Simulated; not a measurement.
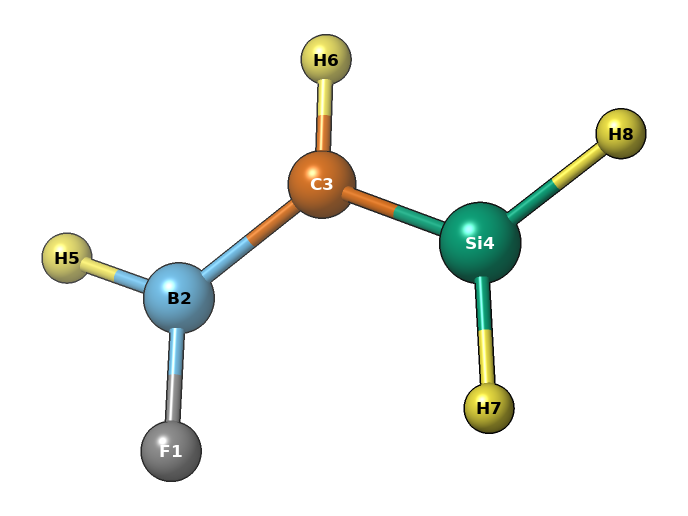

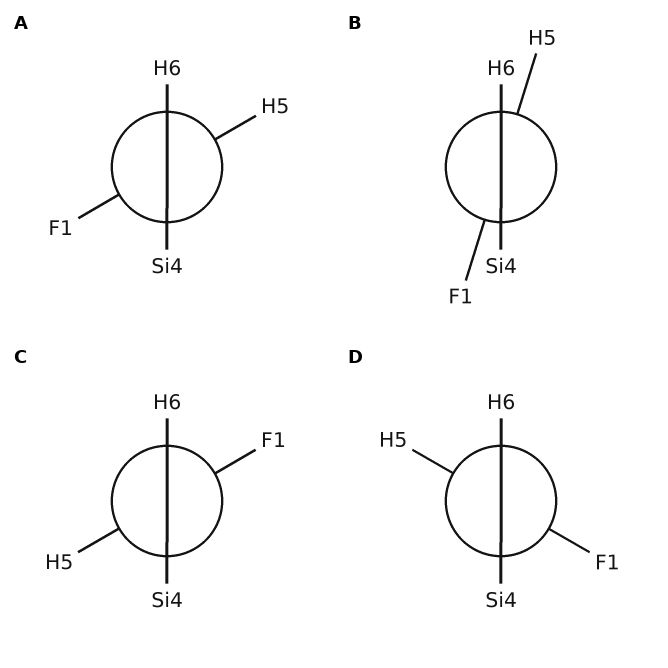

Distant atoms are faded towards the background colour. Bonds that would overlap in a projection are set slightly apart. The geometry was computed by an optimisation with PBE-D4/def2-SVP. No frequency run is at hand to confirm it as a minimum.

Which Newman projection shows the view along C3–B2, with C3 in front?

B. The torsion angle Si4–C3–B2–F1 is 0°, synperiplanar (eclipsed).

Time and hardware: the run behind this (8 atoms in its input) took 14 s of wall time on 2 threads of Arm Neoverse V2. The host was shared, and the program was a development build.
